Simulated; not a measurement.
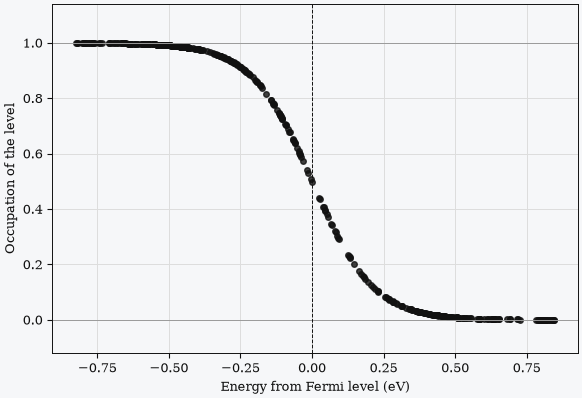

Occupations of the one-electron levels of the k mesh against their energy, from a run on PrZn3, space group P1 (No. 1), 4 atoms in the cell, with the program.

**Name the smearing function and its width.**

Fermi-Dirac smearing with a width of 0.11 eV. The occupations stay between 0 and 1 and have long exponential tails; the slope at the Fermi level is 1/(4 × width).

The run behind this (4 atoms in its input) needed 4.9 min of wall time on one thread of Intel Xeon 6975P-C (Granite Rapids). The host was shared with other jobs. The program was a development build.
